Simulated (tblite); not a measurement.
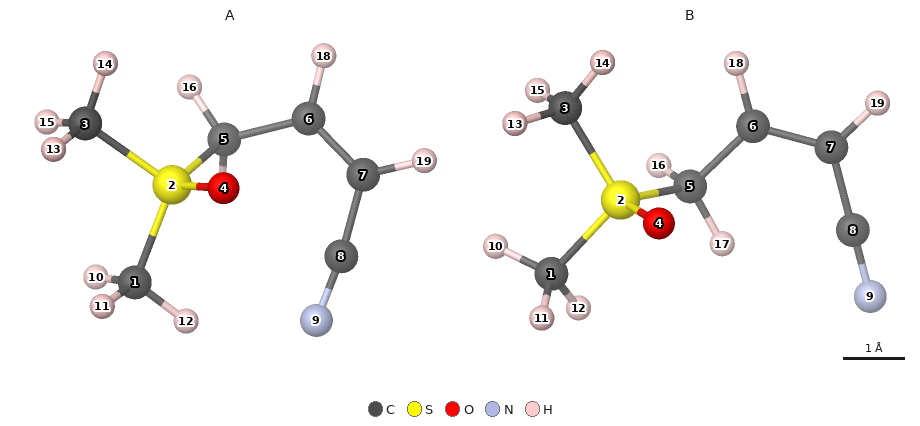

Two geometries of C$_{6}$H$_{10}$NOS (charge +1), drawn at one scale. One is the start of a relaxation, the other its converged end. A ball-and-stick model, seen from a free direction.

These are results of GFN2-xTB geometry optimisation, gas phase in tblite, not measurements. 

### Which one is relaxed?

Structure A is the relaxed one. The largest move after the best rigid fit is that of N9, 1.69 Å. Largest moves by element: N 1.69 Å, H 1.42 Å, C 1.02 Å, O 0.76 Å, S 0.33 Å. Among the contacts that change: S2–C5 1.781 → 1.856 Å, S2–O4 1.482 → 1.423 Å, C7–C8 1.455 → 1.408 Å, C3–H15 1.117 → 1.084 Å. Among the angles between lasting bonds that change: C7–C8–N9 179.7° → 173.7°, S2–C5–H17 111.1° → 105.2°, C6–C5–H16 107.3° → 112.3°. Groups turn about S2–C5 by about 55°, C5–C6 by about 50°, C1–S2 by about 45°. The energy falls by 55.5 kJ/mol in 203 geometry steps. The run took 4.4 s on 1 thread of Intel(R) Xeon(R) Processor @ 2.70GHz, on a shared host.
